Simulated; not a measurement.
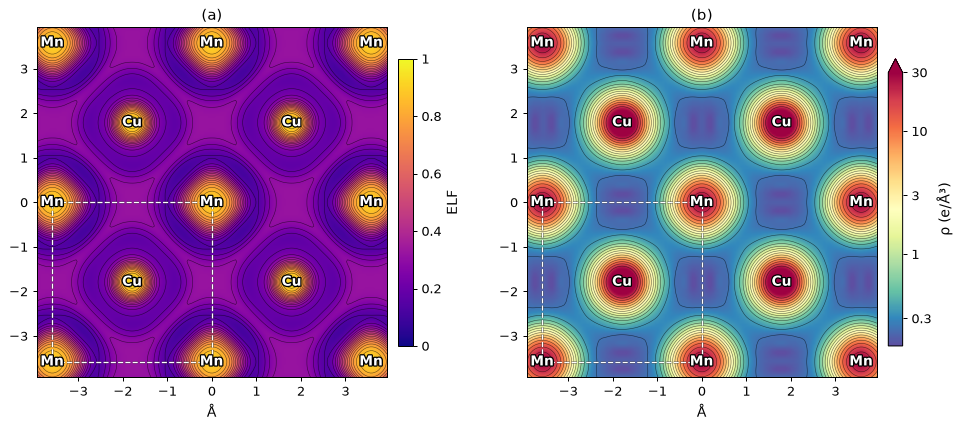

Figure. Mn$_{3}$Cu. (a) ELF; (b) valence electron density on the (100) plane of the conventional cell.

Space group Pm-3m; started from the Cu3Au (L1_2) prototype, which need not be the ambient phase; computed pressure about −10 GPa in this cell; computed without spin polarisation.

The calculation used DFT PBE, scalar-relativistic, plane waves, PAW.

Core electrons are frozen (PAW), and the valence fields are smoothed inside the atomic spheres.

### What does the map show?

- The section cuts through Mn and Cu sites.
- Mn–Cu (2.53 Å): the density is about 0.31 e/Å³ at the midpoint; the ELF is about 0.25 at the midpoint; no localised pair shows between them.
- Between the atoms the lowest density in this plane is 0.18 e/Å³.
- The features right at Mn and Cu lie inside the PAW spheres, where the map follows smoothed inner orbitals and isn't to be read closely.

### Metal or insulator at this level of theory?

It is metallic or semimetallic at this level of theory: no gap opens.

Cost: a run of the PBE single point behind this (4 atoms in its input) took 19 s on one thread of Arm Neoverse N1, with a peak memory of 0.4 GiB. Command: `dft run input.yaml --threads 1 --pin off --max-ram 2560MiB --backend cpu --events-out ev --progress --plain --runs-dir out`. The host was shared with other jobs. The program was a development build.
